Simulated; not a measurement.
# HfO2 (model cell, started as CdI2 type): modes against epitaxial strain, part 3 of 3

Aim: how strain in the plane moves the zone-centre modes, gap and dielectric response of HfO2 (model cell, started as CdI2 type).

DFT PBEsol, scalar-relativistic, plane waves, PAW.

So far, gap on the k-mesh (eV): step 2 (rough relaxation) 4.69; step 3 (bringing the structure to rest) 4.77; step 4 (relaxing to small forces for the phonons) 4.79. Also mean high-frequency dielectric constant: step 5 (modes under strain, biaxial strain 0 %) 3.71.

The structure was built from a prototype and need not be the compound's stable phase.

## Step 8: Relaxing under biaxial strain, biaxial strain -2 %

The plane of a and b is compressed by 2 % and clamped, as on a substrate, and the third edge and the atoms relax.

File input.yaml:

```yaml
crystal:
  lattice:
    - [3.154691994, 0.0, 0.0]
    - [-1.577345997, 2.7320434079, 0.0]
    - [0.0, 0.0, 5.2193783254]
  atoms:
    - { symbol: Hf, position: [0.0, 0.0, 0.0] }
    - { symbol: O, position: [0.3333333333, 0.6666666667, 0.1849017656] }
    - { symbol: O, position: [0.6666666667, 0.3333333333, 0.8150982344] }
kpoints:
  mp_grid: { grid: [9, 9, 4] }
hamiltonian:
  xc: pbesol
scf:
  occupations: { method: fixed }
output:
  forces: true
  stress: true
  eigenvalues: true
relax:
  adjacent_minimum: "off"
  f_tol: 0.001
  max_steps: 60
  cell: { stress_tol: 0.02, fix: [a, b, gamma] }
```

On the command line:

```
$ dft run input.yaml --threads 8 --pin off --max-ram 14336MiB --backend cpu --events-out ev --progress --plain --runs-dir out
```

Numbers of over 12 decimals in the logs are rounded to 6 here.

The program printed:

```text
[...]
Crystal: 3 atoms, lattice volume = 44.985 Å³
Basis set: ecut = 420 eV, 881 PW (Γ), exchange–correlation on 48×48×72 points (8 copies of the dense FFT grid, shifted against one another)
Bands: 23, of which v1, the nominal top of the filled ones, is band 19 counted from 1 (18 counted from 0)
Symmetry: 12 space group operations
[...]
k-points: 43 of 324
[...]
--- Relaxed structure (9 steps of the walk, 9 accepted, 4 SCFs on fresh bases) ---
[...]
cell:  # Å, volume = 45.5256 Å³
    - [3.154692, 0, 1.4041582704494157e-18]
    - [-1.577346, 2.732043, -7.020791352245718e-19]
    - [2.3231533399075896e-18, 0, 5.282154]
  atoms:
    - { symbol: Hf, position: [0, 0, 1.2463578283366694e-19] }
    - { symbol: O, position: [0.333333, 0.666667, 0.188577] }
    - { symbol: O, position: [0.666667, 0.333333, 0.811423] }
[key lines of the parts left out:]
SCF converged after 7 iterations
Free energy (F): -16724.414888 eV
Fermi energy:    8.209047 eV
P = ⅓ Tr σ = 5.6067 GPa (56.067 kbar)
```

Wall time 19 s (8 threads of Arm Neoverse N1, shared host); peak memory 0.41 GiB; 69 s of CPU time.

The steps of the relaxation:

| step | energy less that of the first step (eV) | largest force component (eV/Å) | pressure (GPa) | volume (Å³) |
| --- | --- | --- | --- | --- |
| 1 | 0.0000 | 0.5973 | 9.30 | 44.98 |
| 2 | -0.0173 | 0.1338 | 4.87 | 45.04 |
| 3 | -0.0182 | 0.0022 | 5.66 | 45.03 |
| 4 | -0.0181 | 0.0002 | 5.66 | 45.06 |
| 5 | -0.0179 | 0.0003 | 5.65 | 45.11 |
| 6* | -0.0183 | 0.0002 | 5.67 | 45.11 |
| 7 | -0.0179 | 0.0002 | 5.64 | 45.23 |
| 8 | -0.0176 | 0.0001 | 5.63 | 45.29 |
| 9* | -0.0184 | 0.0002 | 5.64 | 45.29 |
| 10 | -0.0179 | 0.0002 | 5.62 | 45.42 |
| 11* | -0.0184 | 0.0003 | 5.62 | 45.42 |
| 12 | -0.0180 | 0.0002 | 5.60 | 45.53 |
| 13* | -0.0184 | 0.0002 | 5.61 | 45.53 |

Relaxation steps marked * repeat the geometry before them on a plane-wave basis chosen anew for their cell, so energy and pressure can jump there.

Forces are held to the 12 operations that the run works with; a distortion that breaks them can't arise in this run.

| conventional cell, symmetrised | before | after | change |
| --- | --- | --- | --- |
| a (Å) | 3.155 | 3.155 | -0.0 % |
| b (Å) | 3.155 | 3.155 | -0.0 % |
| c (Å) | 5.219 | 5.282 | +1.2 % |
| volume (Å³/atom) | 14.99 | 15.18 | +1.2 % |

The atoms that moved most (Å, as changes of fractional coordinates times the final cell):

| atom | dx | dy | dz | length |
| --- | --- | --- | --- | --- |
| O2 | 0.000 | 0.000 | 0.019 | 0.019 |
| O3 | 0.000 | 0.000 | -0.019 | 0.019 |

The relaxed structure:

```
Hf O
1.0
     3.15469    0.00000    0.00000
    -1.57735    2.73204    0.00000
     0.00000    0.00000    5.28215
Hf O
1 2
Direct
  0.00000 0.00000 0.00000
  0.33333 0.66667 0.18858
  0.66667 0.33333 0.81142
```

The clamped plane carries a mean stress of 8.40 GPa, while the normal stress is relaxed to 0.02 GPa.

## Step 9: Modes under strain, biaxial strain -2 %

The zone-centre modes at this strain show which mode softens. The response to a homogeneous field gives the Born charges and the dielectric tensor, and its change with displacement the Raman tensors.

File input.yaml:

```yaml
crystal:
  lattice:
    - [3.154691994, 0.0, 0.0]
    - [-1.577345997, 2.7320434079, 0.0]
    - [0.0, 0.0, 5.2821536405]
  atoms:
    - { symbol: Hf, position: [0.0, 0.0, 0.0] }
    - { symbol: O, position: [0.3333333333, 0.6666666667, 0.1885768785] }
    - { symbol: O, position: [0.6666666667, 0.3333333333, 0.8114231215] }
kpoints:
  mp_grid: { grid: [9, 9, 4] }
hamiltonian:
  xc: pbesol
scf:
  occupations: { method: fixed }
output:
  eigenvalues: true
phonons:
  method: dfpt
  dielectric: true
  rigid_motions: translations
  raman: true
```

The program printed:

```text
[...]
Crystal: 3 atoms, lattice volume = 45.526 Å³
Basis set: ecut = 420 eV, 881 PW (Γ), exchange–correlation on 48×48×72 points (8 copies of the dense FFT grid, shifted against one another)
Bands: 23, of which v1, the nominal top of the filled ones, is band 19 counted from 1 (18 counted from 0)
Symmetry: 12 space group operations
k-points: 95 of 324 (irreducible under 2 space group operations, time reversal used)
[...]
653.18      1            31.1131                 0.0000               —
  optical modes at Γ + LO–TO along q̂ = [0.0000, 0.0000, 1.0000]:
      ω (cm⁻¹)  modes    IR ((D/Å)²/amu)  static Raman (Å⁴/amu)  depolarisation
        304.87      2            62.2262                 0.0000               —
        533.20      2             0.0000                42.1524           0.750
        554.46      1             3.5275                 0.0000               —
        567.46      1             0.0000                39.6893           0.003
[key lines of the parts left out:]
SCF converged after 10 iterations
Free energy (F): -16724.414888 eV
Fermi energy:    8.209041 eV
```

Run time: 6.2 min. Hardware: 8 threads; peak memory 2.1 GiB.

At this strain the lowest optical mode is real, 305 cm⁻¹, and the highest optical one lies at 567 cm⁻¹.

## Step 10: Relaxing under biaxial strain, biaxial strain 2 %

The plane of a and b is stretched by 2 % and clamped, as on a substrate, and the third edge and the atoms relax.

File input.yaml:

```yaml
crystal:
  lattice:
    - [3.2834549326, 0.0, 0.0]
    - [-1.6417274663, 2.8435553838, 0.0]
    - [0.0, 0.0, 5.2193783254]
  atoms:
    - { symbol: Hf, position: [0.0, 0.0, 0.0] }
    - { symbol: O, position: [0.3333333333, 0.6666666667, 0.1849017656] }
    - { symbol: O, position: [0.6666666667, 0.3333333333, 0.8150982344] }
kpoints:
  mp_grid: { grid: [9, 9, 4] }
hamiltonian:
  xc: pbesol
scf:
  occupations: { method: fixed }
output:
  forces: true
  stress: true
  eigenvalues: true
relax:
  adjacent_minimum: "off"
  f_tol: 0.001
  max_steps: 60
  cell: { stress_tol: 0.02, fix: [a, b, gamma] }
```

The program printed:

```text
[...]
Crystal: 3 atoms, lattice volume = 48.732 Å³
Basis set: ecut = 420 eV, 965 PW (Γ), exchange–correlation on 48×48×72 points (8 copies of the dense FFT grid, shifted against one another)
Bands: 23, of which v1, the nominal top of the filled ones, is band 19 counted from 1 (18 counted from 0)
Symmetry: 12 space group operations
[...]
k-points: 43 of 324
[...]
--- Relaxed structure (4 steps of the walk, 4 accepted, 1 SCFs on fresh bases) ---
[...]
cell:  # Å, volume = 48.6678 Å³
    - [3.283455, 0, -5.516956359624209e-19]
    - [-1.641727, 2.843555, 2.7584781798121287e-19]
    - [-8.769751081329556e-19, 0, 5.212538]
  atoms:
    - { symbol: Hf, position: [0, 0, 0.0] }
    - { symbol: O, position: [0.333333, 0.666667, 0.179269] }
    - { symbol: O, position: [0.666667, 0.333333, 0.820731] }
[key lines of the parts left out:]
SCF converged after 6 iterations
Free energy (F): -16724.418578 eV
Fermi energy:    7.525974 eV
P = ⅓ Tr σ = -4.8862 GPa (-48.862 kbar)
```

Wall time 7.8 s (8 threads); peak memory 0.41 GiB; 27 s of CPU time.

The steps of the relaxation:

| step | energy less that of the first step (eV) | largest force component (eV/Å) | pressure (GPa) | volume (Å³) |
| --- | --- | --- | --- | --- |
| 1 | 0.0000 | 0.4986 | -7.57 | 48.73 |
| 2 | -0.0125 | 0.2205 | -3.67 | 48.70 |
| 3 | -0.0156 | 0.0028 | -4.89 | 48.66 |
| 4 | -0.0156 | 0.0002 | -4.88 | 48.67 |
| 5* | -0.0153 | 0.0002 | -4.89 | 48.67 |

Relaxation steps marked * repeat the geometry before them on a plane-wave basis chosen anew for their cell, so energy and pressure can jump there.

The run keeps the 12 symmetry operations that it works with, so distortions that break them were not tested.

| conventional cell, symmetrised | before | after | change |
| --- | --- | --- | --- |
| a (Å) | 3.283 | 3.283 | +0.0 % |
| b (Å) | 3.283 | 3.283 | +0.0 % |
| c (Å) | 5.219 | 5.213 | -0.1 % |
| volume (Å³/atom) | 16.24 | 16.22 | -0.1 % |

The atoms that moved most (Å, as changes of fractional coordinates times the final cell):

| atom | dx | dy | dz | length |
| --- | --- | --- | --- | --- |
| O2 | 0.000 | 0.000 | -0.029 | 0.029 |
| O3 | 0.000 | 0.000 | 0.029 | 0.029 |

The relaxed structure:

```
Hf O
1.0
     3.28345    0.00000    0.00000
    -1.64173    2.84356    0.00000
     0.00000    0.00000    5.21254
Hf O
1 2
Direct
  0.00000 0.00000 0.00000
  0.33333 0.66667 0.17927
  0.66667 0.33333 0.82073
```

The clamped plane carries a mean stress of -7.32 GPa, while the normal stress is relaxed to -0.01 GPa.

## Step 11: Modes under strain, biaxial strain 2 %

The zone-centre modes at this strain show which mode softens. The response to a homogeneous field gives the Born charges and the dielectric tensor, and its change with displacement the Raman tensors.

File input.yaml:

```yaml
crystal:
  lattice:
    - [3.2834549326, 0.0, 0.0]
    - [-1.6417274663, 2.8435553838, 0.0]
    - [0.0, 0.0, 5.2125375132]
  atoms:
    - { symbol: Hf, position: [0.0, 0.0, 0.0] }
    - { symbol: O, position: [0.3333333333, 0.6666666667, 0.1792693341] }
    - { symbol: O, position: [0.6666666667, 0.3333333333, 0.8207306659] }
kpoints:
  mp_grid: { grid: [9, 9, 4] }
hamiltonian:
  xc: pbesol
scf:
  occupations: { method: fixed }
output:
  eigenvalues: true
phonons:
  method: dfpt
  dielectric: true
  rigid_motions: translations
  raman: true
```

The program printed:

```text
[...]
Crystal: 3 atoms, lattice volume = 48.668 Å³
Basis set: ecut = 420 eV, 965 PW (Γ), exchange–correlation on 48×48×72 points (8 copies of the dense FFT grid, shifted against one another)
Bands: 23, of which v1, the nominal top of the filled ones, is band 19 counted from 1 (18 counted from 0)
Symmetry: 12 space group operations
k-points: 95 of 324 (irreducible under 2 space group operations, time reversal used)
[...]
618.74      1            32.8731                 0.0000               —
  optical modes at Γ + LO–TO along q̂ = [0.0000, 0.0000, 1.0000]:
      ω (cm⁻¹)  modes    IR ((D/Å)²/amu)  static Raman (Å⁴/amu)  depolarisation
        241.73      2            65.7462                 0.0000               —
        508.40      2             0.0000                51.1045           0.750
        509.95      1             3.6541                 0.0000               —
        529.68      1             0.0000                19.7883           0.000
[key lines of the parts left out:]
SCF converged after 10 iterations
Free energy (F): -16724.418578 eV
Fermi energy:    7.525971 eV
```

The job ended after 5.8 min (8 threads; peak memory 2 GiB; 39 min of CPU time).

Without the LO-TO term. Patterns of degenerate modes are one choice out of their space. Modes at Γ, with each element's share of the kinetic energy:

| mode | frequency (cm⁻¹) | symmetry | Hf % | O % |
| --- | --- | --- | --- | --- |
| 1 | 0.0 | acoustic | 85 | 15 |
| 2 | 0.0 | acoustic | 85 | 15 |
| 3 | 0.0 | acoustic | 85 | 15 |
| 4 | 241.7 | Eu | 15 | 85 |
| 5 | 241.7 | Eu | 15 | 85 |
| 6 | 435.4 | A2u | 15 | 85 |
| 7 | 508.4 | Eg | 0 | 100 |
| 8 | 508.4 | Eg | 0 | 100 |
| 9 | 529.7 | A1g | 0 | 100 |

At this strain the lowest optical mode is real, 242 cm⁻¹, and the highest optical one lies at 530 cm⁻¹.

## Step 12: Relaxing under biaxial strain, biaxial strain 4 %

The plane of a and b is stretched by 4 % and clamped, as on a substrate, and the third edge and the atoms relax.

File input.yaml:

```yaml
crystal:
  lattice:
    - [3.3478364018, 0.0, 0.0]
    - [-1.6739182009, 2.8993113717, 0.0]
    - [0.0, 0.0, 5.2193783254]
  atoms:
    - { symbol: Hf, position: [0.0, 0.0, 0.0] }
    - { symbol: O, position: [0.3333333333, 0.6666666667, 0.1849017656] }
    - { symbol: O, position: [0.6666666667, 0.3333333333, 0.8150982344] }
kpoints:
  mp_grid: { grid: [9, 9, 4] }
hamiltonian:
  xc: pbesol
scf:
  occupations: { method: fixed }
output:
  forces: true
  stress: true
  eigenvalues: true
  write_density: true
  write_potential: true
  elf: true
  volumetric_format: npy
relax:
  adjacent_minimum: "off"
  f_tol: 0.001
  max_steps: 60
  cell: { stress_tol: 0.02, fix: [a, b, gamma] }
```

The program printed:

```text
[...]
Crystal: 3 atoms, lattice volume = 50.661 Å³
Basis set: ecut = 420 eV, 977 PW (Γ), exchange–correlation on 48×48×72 points (8 copies of the dense FFT grid, shifted against one another)
Bands: 23, of which v1, the nominal top of the filled ones, is band 19 counted from 1 (18 counted from 0)
Symmetry: 12 space group operations
[...]
k-points: 43 of 324
[...]
k-point 42: bands = [... 15 lower, 4.3262, 6.3770, 6.3770, 6.5741, 12.0267, 13.3872, 13.3872, 16.6104]
--- Relaxed structure (10 steps of the walk, 10 accepted, 4 SCFs on fresh bases) ---
[...]
cell:  # Å, volume = 50.0477 Å³
    - [3.347836, 0, 0]
    - [-1.673918, 2.899311, 0]
    - [0, 0, 5.156145]
  atoms:
    - { symbol: Hf, position: [0, 0, 0] }
    - { symbol: O, position: [0.333333, 0.666667, 0.175337] }
    - { symbol: O, position: [0.666667, 0.333333, 0.824663] }
[key lines of the parts left out:]
SCF converged after 6 iterations
Free energy (F): -16724.291674 eV
Fermi energy:    7.282566 eV
P = ⅓ Tr σ = -9.1585 GPa (-91.585 kbar)
```

Elapsed: 15 s, on 8 threads; peak memory 0.42 GiB.

Step by step:

| step | energy less that of the first step (eV) | largest force component (eV/Å) | pressure (GPa) | volume (Å³) |
| --- | --- | --- | --- | --- |
| 1 | 0.0000 | 0.9103 | -13.69 | 50.66 |
| 2 | -0.0390 | 0.5180 | -6.32 | 50.58 |
| 3 | -0.0570 | 0.0119 | -9.14 | 50.38 |
| 4 | -0.0569 | 0.0003 | -9.08 | 50.42 |
| 5 | -0.0567 | 0.0021 | -9.06 | 50.46 |
| 6 | -0.0566 | 0.0001 | -9.07 | 50.50 |
| 7* | -0.0559 | 0.0001 | -9.09 | 50.50 |
| 8 | -0.0563 | 0.0001 | -9.10 | 50.40 |
| 9 | -0.0566 | 0.0001 | -9.10 | 50.33 |
| 10* | -0.0560 | 0.0001 | -9.11 | 50.33 |
| 11 | -0.0566 | 0.0002 | -9.13 | 50.18 |
| 12* | -0.0560 | 0.0000 | -9.14 | 50.18 |
| 13 | -0.0565 | 0.0002 | -9.15 | 50.05 |
| 14* | -0.0560 | 0.0003 | -9.16 | 50.05 |

Relaxation steps marked * repeat the geometry before them on a plane-wave basis chosen anew for their cell, so energy and pressure can jump there.

The run keeps the 12 symmetry operations that it works with, so distortions that break them were not tested.

| conventional cell, symmetrised | before | after | change |
| --- | --- | --- | --- |
| a (Å) | 3.348 | 3.348 | -0.0 % |
| b (Å) | 3.348 | 3.348 | -0.0 % |
| c (Å) | 5.219 | 5.156 | -1.2 % |
| volume (Å³/atom) | 16.89 | 16.68 | -1.2 % |

The atoms that moved most (Å, as changes of fractional coordinates times the final cell):

| atom | dx | dy | dz | length |
| --- | --- | --- | --- | --- |
| O3 | 0.000 | 0.000 | 0.049 | 0.049 |
| O2 | 0.000 | 0.000 | -0.049 | 0.049 |

The relaxed structure:

```cif
data_structure
_symmetry_space_group_name_H-M 'P 1'
_symmetry_Int_Tables_number 1
_cell_length_a 3.3478
_cell_length_b 3.3478
_cell_length_c 5.1561
_cell_angle_alpha 90.000
_cell_angle_beta 90.000
_cell_angle_gamma 120.000
_cell_volume 50.05
loop_
_atom_site_label
_atom_site_type_symbol
_atom_site_fract_x
_atom_site_fract_y
_atom_site_fract_z
_atom_site_occupancy
Hf1 Hf 0.00000 0.00000 0.00000 1
O2 O 0.33333 0.66667 0.17534 1
O3 O 0.66667 0.33333 0.82466 1
```

The clamped plane carries a mean stress of -13.73 GPa, while the normal stress is relaxed to -0.02 GPa.

## Step 13: Comparing the runs

Times are for 8 threads of Arm Neoverse N1, shared host. The series side by side:

| no. | biaxial strain (%) | third cell edge (Å) | mean stress in the plane (compression positive) (GPa) | gap on the k-mesh (eV) | time | memory (GiB) |
| --- | --- | --- | --- | --- | --- | --- |
| 1 | -4 | 5.361 | 17.79 | 4.648 | 33 s | 0.41 |
| 2 | -2 | 5.282 | 8.4 | 4.755 | 19 s | 0.41 |
| 3 | 2 | 5.213 | -7.323 | 4.560 | 7.8 s | 0.41 |
| 4 | 4 | 5.156 | -13.73 | 4.241 | 15 s | 0.42 |

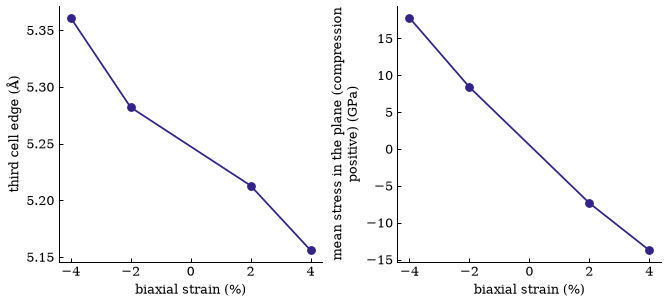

The series as plots.

## Step 14: Modes under strain, biaxial strain 4 %

The zone-centre modes at this strain show which mode softens. The response to a homogeneous field gives the Born charges and the dielectric tensor, and its change with displacement the Raman tensors.

File input.yaml:

```yaml
crystal:
  lattice:
    - [3.3478364018, 0.0, 0.0]
    - [-1.6739182009, 2.8993113717, 0.0]
    - [0.0, 0.0, 5.1561445544]
  atoms:
    - { symbol: Hf, position: [0.0, 0.0, 0.0] }
    - { symbol: O, position: [0.3333333333, 0.6666666667, 0.1753373558] }
    - { symbol: O, position: [0.6666666667, 0.3333333333, 0.8246626442] }
kpoints:
  mp_grid: { grid: [9, 9, 4] }
hamiltonian:
  xc: pbesol
scf:
  occupations: { method: fixed }
output:
  eigenvalues: true
phonons:
  method: dfpt
  dielectric: true
  rigid_motions: translations
  raman: true
```

The program printed:

```text
[...]
Crystal: 3 atoms, lattice volume = 50.048 Å³
Basis set: ecut = 420 eV, 977 PW (Γ), exchange–correlation on 48×48×72 points (8 copies of the dense FFT grid, shifted against one another)
Bands: 23, of which v1, the nominal top of the filled ones, is band 19 counted from 1 (18 counted from 0)
Symmetry: 12 space group operations
k-points: 95 of 324 (irreducible under 2 space group operations, time reversal used)
[...]
598.82      1            33.8573                 0.0000               —
  optical modes at Γ + LO–TO along q̂ = [0.0000, 0.0000, 1.0000]:
      ω (cm⁻¹)  modes    IR ((D/Å)²/amu)  static Raman (Å⁴/amu)  depolarisation
        200.60      2            67.7145                 0.0000               —
        489.54      1             3.7458                 0.0000               —
        494.50      2             0.0000                54.0203           0.750
        510.16      1             0.0000                13.2106           0.002
[key lines of the parts left out:]
SCF converged after 10 iterations
Free energy (F): -16724.291674 eV
Fermi energy:    7.282565 eV
```

The job ended after 5.5 min (8 threads; peak memory 2 GiB; 39 min of CPU time).

At this strain the lowest optical mode is real, 201 cm⁻¹, and the highest optical one lies at 510 cm⁻¹.

## Step 15: The series together

Times are for 8 threads of Arm Neoverse N1, shared host. The series side by side:

| no. | biaxial strain (%) | lowest optical zone-centre mode (cm⁻¹) | highest optical mode at the zone centre (no LO-TO term) (cm⁻¹) | mean high-frequency dielectric constant | time | memory (GiB) |
| --- | --- | --- | --- | --- | --- | --- |
| 1 | -4 | 327.8 | 585.8 | 3.668 | 6.8 min | 2.1 |
| 2 | -2 | 304.9 | 567.5 | 3.679 | 6.2 min | 2.1 |
| 3 | 0 | 276.2 | 548.8 | 3.706 | 7 min | 2.0 |
| 4 | 2 | 241.7 | 529.7 | 3.718 | 5.8 min | 2.0 |
| 5 | 4 | 200.6 | 510.2 | 3.782 | 5.5 min | 2.0 |

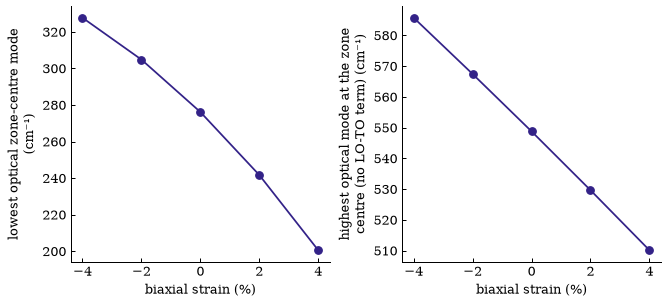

The series as plots.

## Step 16: Results

| Quantity | Value |
| --- | --- |
| lowest optical mode at -4 % strain | 328 cm⁻¹ |
| lowest optical mode at -2 % strain | 305 cm⁻¹ |
| lowest optical mode at 0 % strain | 276 cm⁻¹ |
| lowest optical mode at 2 % strain | 242 cm⁻¹ |
| lowest optical mode at 4 % strain | 201 cm⁻¹ |

From -4 % to 4 % strain the lowest optical mode goes from 328 to 201 cm⁻¹ (negative means imaginary). No zone-centre mode turns imaginary over the strains tried. The plane of a and b is clamped, as on a substrate, and only the zone centre was solved. Spin-orbit coupling is left out, which can matter for the heavy elements here. The starting cell was built on a prototype and not taken from a measurement, so the phase need not exist.

[Logs are printed without paths, hosts, clocks, repeated set-up lines and the standing remarks that a program may print on its own settings, such as how far it seeks lower states.]

[Hosts, paths, dates, database ids (printed as entryN), source tags and the programs' standing remarks are cut or masked in the printed files.]
